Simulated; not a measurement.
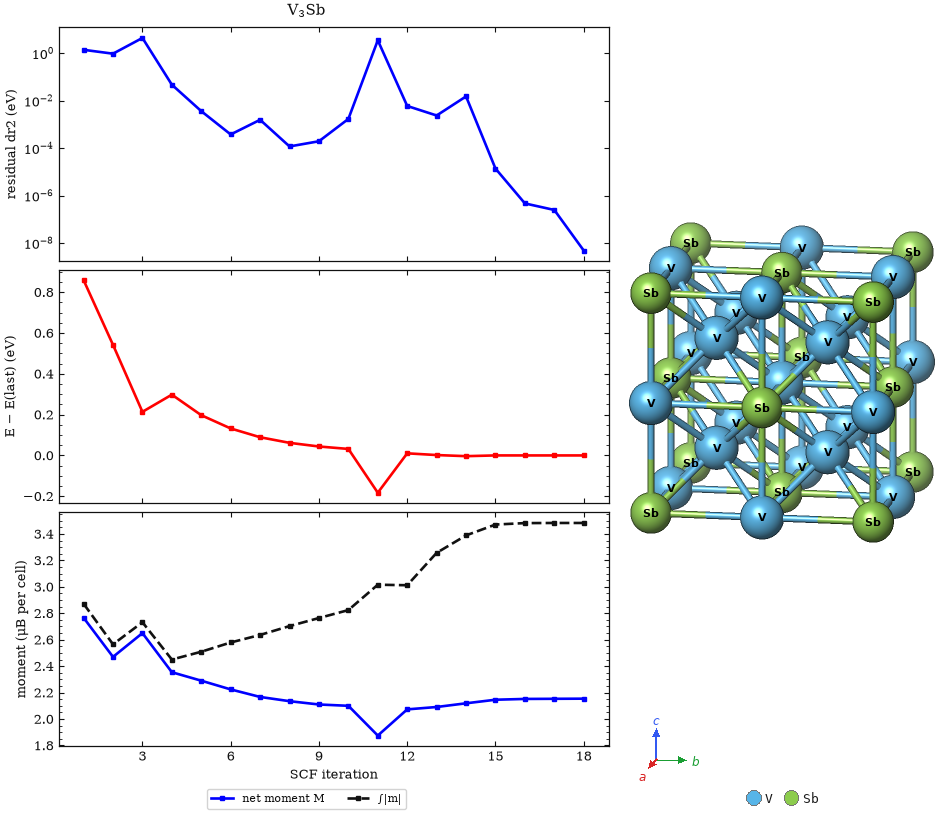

Beside the plot: the structure in its conventional cell.

The plot shows the SCF iterations of a calculation: density residual dr2, Harris–Foulkes energy less its last value, magnetic moments. dr2 is the charge part; the magnetisation has a residual of its own.

Program: an electronic-structure code.

```
crystal:
  lattice:
    - [0.0, 3.1571388356, 3.1571388356]
    - [3.1571388356, 0.0, 3.1571388356]
    - [3.1571388356, 3.1571388356, 0.0]
  atoms:
    - { symbol: V, position: [0.5, 0.5, 0.5], spin: 2.0 }
    - { symbol: V, position: [0.25, 0.25, 0.25], spin: 2.0 }
    - { symbol: V, position: [0.75, 0.75, 0.75], spin: 2.0 }
    - { symbol: Sb, position: [0.0, 0.0, 0.0] }
basis:
  ecutwfc: 420
kpoints:
  mp_grid: { grid: [6, 6, 6] }
hamiltonian:
  xc: pbe
scf:
  occupations: { method: gaussian, width: 0.1 }
  lower_state_search: "off"
output:
  forces: true
  stress: true
  eigenvalues: true
  populations: true
magnetization:
  spin_polarized: true
```

Command:
```bash
dft run input.yaml --threads 1 --pin off --max-ram 2560MiB --backend cpu --events-out ev --progress --plain --runs-dir out
```

Question: Did the calculation converge?

Answer: The run converged; it took 18 iterations. The residual falls unevenly and jumps up by a factor of two or more 5 times on the way down, most sharply at step 11 (by about 3 orders of magnitude). The program keeps the magnetisation out of the quasi-Newton mixer until iteration 9 and then restarts the mixer with it.

Question: What is the residual at the start and at the end?

Answer: It starts near 1 and ends near 5 × 10⁻⁹ eV.

Question: How do the moments develop?

Answer: The net moment goes from 2.8 to 2.2 μB per cell. ∫|m| ends at 3.5 μB.

Cost: the PBE single point behind this (4 atoms in its input) took 11 s of wall time on one thread of Arm Neoverse V1, with a peak memory of 0.37 GiB. The host was shared, so the time is rough. The program was a development build.
